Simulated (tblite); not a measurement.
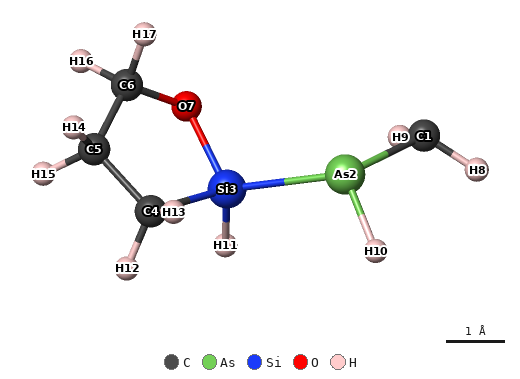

Starting structure of C4H10AsOSi (multiplicity 2). Style: ball-and-stick. Shown at a tilt.

Level of theory: GFN2-xTB geometry optimisation, gas phase (tblite).

```xyz
17

C     3.6503    0.2280    0.9137
As    2.0920   -0.9253    0.5938
Si    0.3151    0.1635   -0.3273
C    -1.2237   -0.9024   -0.3666
C    -2.1955   -0.0342    0.3493
C    -1.5497    1.0155    1.1386
O    -0.3386    1.4131    0.6296
H     4.5819   -0.1810    0.5160
H     3.4624    1.2006    0.4176
H     2.5561   -2.1520   -0.2710
H     0.5857    0.7308   -1.6558
H    -1.5202   -1.0556   -1.4181
H    -1.0624   -1.8961    0.0997
H    -2.7811   -0.6850    1.0329
H    -2.9190    0.3908   -0.3737
H    -2.2115    1.9206    1.1273
H    -1.4488    0.7808    2.2335
```

Question: Where does the relaxation end?

Answer: After 110 geometry steps the energy has fallen by 127.4 kJ/mol. H14 moves most after the best rigid fit: 0.71 Å. By element the largest moves are H 0.71 Å, C 0.60 Å, O 0.43 Å, As 0.27 Å, Si 0.19 Å. Some distances before and after: C1–As2 1.965 → 1.864 Å, Si3–O7 1.704 → 1.636 Å, As2–H10 1.571 → 1.504 Å, C5–C6 1.464 → 1.527 Å. Bond angles that change, for instance: Si3–As2–H10 112.4° → 94.9°, C1–As2–Si3 113.8° → 100.4°, C1–As2–H10 108.3° → 96.3°.

Step by step:

```json
{"step": "0", "E − E(0), kJ/mol": "0.00"}
{"step": "1", "E − E(0), kJ/mol": "-38.64"}
{"step": "2", "E − E(0), kJ/mol": "-56.30"}
{"step": "3", "E − E(0), kJ/mol": "-76.01"}
{"step": "4", "E − E(0), kJ/mol": "-91.80"}
{"step": "5", "E − E(0), kJ/mol": "-100.50"}
{"step": "6", "E − E(0), kJ/mol": "-103.60"}
{"step": "7", "E − E(0), kJ/mol": "-107.98"}
{"step": "8", "E − E(0), kJ/mol": "-109.83"}
{"step": "9", "E − E(0), kJ/mol": "-111.76"}
{"step": "10", "E − E(0), kJ/mol": "-112.76"}
{"step": "15", "E − E(0), kJ/mol": "-115.87"}
{"step": "21", "E − E(0), kJ/mol": "-117.98"}
{"step": "26", "E − E(0), kJ/mol": "-120.26"}
{"step": "31", "E − E(0), kJ/mol": "-122.28"}
{"step": "36", "E − E(0), kJ/mol": "-123.79"}
{"step": "42", "E − E(0), kJ/mol": "-124.64"}
{"step": "47", "E − E(0), kJ/mol": "-125.12"}
{"step": "52", "E − E(0), kJ/mol": "-125.39"}
{"step": "57", "E − E(0), kJ/mol": "-125.67"}
{"step": "63", "E − E(0), kJ/mol": "-126.17"}
{"step": "68", "E − E(0), kJ/mol": "-126.58"}
{"step": "73", "E − E(0), kJ/mol": "-126.82"}
{"step": "78", "E − E(0), kJ/mol": "-126.95"}
{"step": "84", "E − E(0), kJ/mol": "-127.18"}
{"step": "89", "E − E(0), kJ/mol": "-127.29"}
{"step": "94", "E − E(0), kJ/mol": "-127.34"}
{"step": "99", "E − E(0), kJ/mol": "-127.36"}
{"step": "105", "E − E(0), kJ/mol": "-127.38"}
{"step": "110", "E − E(0), kJ/mol": "-127.40"}
```

Final geometry:

```xyz
17

C     3.5594    0.2890    0.3286
As    2.2294   -0.9171    0.8288
Si    0.3712    0.0631   -0.1750
C    -1.2074   -1.0080   -0.2239
C    -2.2419    0.0459    0.1468
C    -1.6033    0.9535    1.1961
O    -0.2347    1.1189    0.9184
H     4.5060   -0.0581   -0.0597
H     3.6252    1.2212    0.8730
H     2.4715   -1.9005   -0.2829
H     0.5411    0.7614   -1.4654
H    -1.4410   -1.4739   -1.1767
H    -1.1771   -1.7929    0.5339
H    -3.1696   -0.3832    0.5270
H    -2.4737    0.6419   -0.7373
H    -2.0711    1.9418    1.2135
H    -1.6910    0.5089    2.1941
```

The end point in the same view:

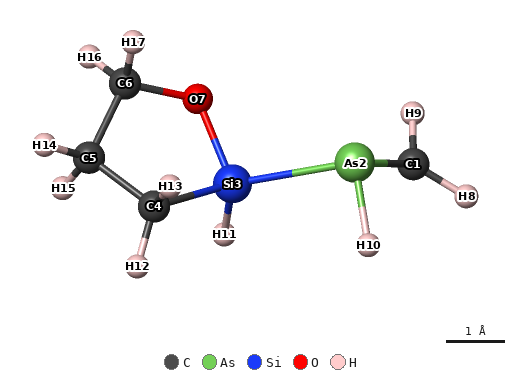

Run time: the GFN2-xTB geometry optimisation behind this (17 atoms in its input) took 0.7 s of wall time on one thread of Arm Neoverse V2, with a peak memory of 0.18 GiB. The host was shared with other jobs.
